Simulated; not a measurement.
# Lu3N2: from a guess to a relaxed structure

The task: take a trial cell of Lu3N2 to zero force and stress.

Computed with an electronic-structure code (DFT PBE, scalar-relativistic, plane waves, PAW, unless a step's input says otherwise).

## (1) The starting structure

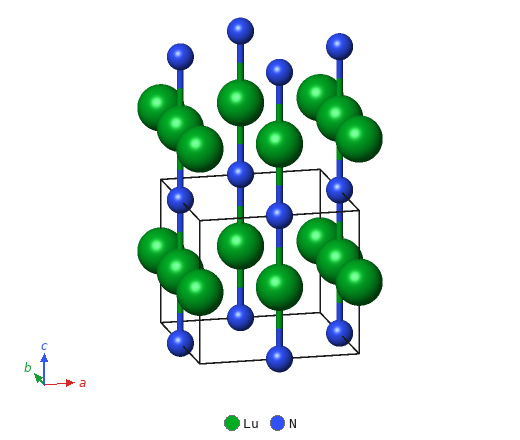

The starting structure, seen slightly off an axis (lutetium green, nitrogen blue). 1×1×2 cells are drawn. Atoms on the faces are drawn again on the opposite ones.

As a file:

```xyz
5
Lattice="4.8956 0.0000 0.0000 0.0000 4.8956 0.0000 0.0000 0.0000 4.4289" Properties=species:S:1:pos:R:3 pbc="T T T"
Lu    0.0000    0.0000    2.2145
Lu    2.4478    0.0000    2.2145
Lu    0.0000    2.4478    2.2145
N     2.4478    0.0000    0.0000
N     0.0000    2.4478    0.0000
```

Recipe of the guess: random cell by space group and Wyckoff sites (P4/mmm, No. 123). The dimensions are guesses.

## (2) A first look at the guess

Contents of input.yaml:

```yaml
crystal:
  lattice:
    - [4.89563898, 0.0, 0.0]
    - [0.0, 4.89563898, 0.0]
    - [0.0, 0.0, 4.42893779]
  atoms:
    - { symbol: Lu, position: [0.0, 0.0, 0.5] }
    - { symbol: Lu, position: [0.5, 0.0, 0.5] }
    - { symbol: Lu, position: [0.0, 0.5, 0.5] }
    - { symbol: "N", position: [0.5, 0.0, 0.0] }
    - { symbol: "N", position: [0.0, 0.5, 0.0] }
basis:
  ecutwfc: 420
kpoints:
  mp_grid: { grid: [4, 4, 4] }
hamiltonian:
  xc: pbe
scf:
  occupations: { method: gaussian, width: 0.1 }
  lower_state_search: "off"
output:
  forces: true
  stress: true
  eigenvalues: true
```

The run is started by

```
$ dft run input.yaml --threads 1 --pin off --max-ram 2560MiB --backend cpu --events-out ev --progress --plain --runs-dir out
```

The program printed, cut to the lines that bear on the results:

```text
[...]
SCF converged after 10 iterations
Free energy (F): -44956.070750 eV
[...]
E sigma→0 (E₀):  -44956.055105 eV
Entropy (-TS):   -0.031290 eV (-6.258 meV/atom)
Fermi energy:    10.918684 eV
[...]
--- Forces (eV/Å), atoms counted from 1 ---
  atom   1  Lu    -0.00000000    -0.00000000     0.00000000
  atom   2  Lu     0.00000000     0.00000000     0.00000000
  atom   3  Lu     0.00000000     0.00000000     0.00000000
  atom   4  N     -0.00000000     0.00000000     0.00000000
  atom   5  N      0.00000000     0.00000000     0.00000000
[...]
--- Stress (GPa, compression-positive) ---
       27.939196       0.000000       0.000000
        0.000000      27.939196       0.000000
        0.000000       0.000000     -21.113295
  P = ⅓ Tr σ = 11.5884 GPa (115.884 kbar)
--- Band table (eV; the first three rows and the last of 18) ---
[...]
```

It took 17 s on 1 thread of Intel Xeon at 2.50GHz (Skylake/Cascade Lake), shared host; peak memory 0.41 GiB.

The probe gives pressure 11.6 GPa, largest force 0.00 eV/Å, gap on this mesh none (metal). A cheap, loose relaxation comes first.

(Continued in part 2 of 3.)
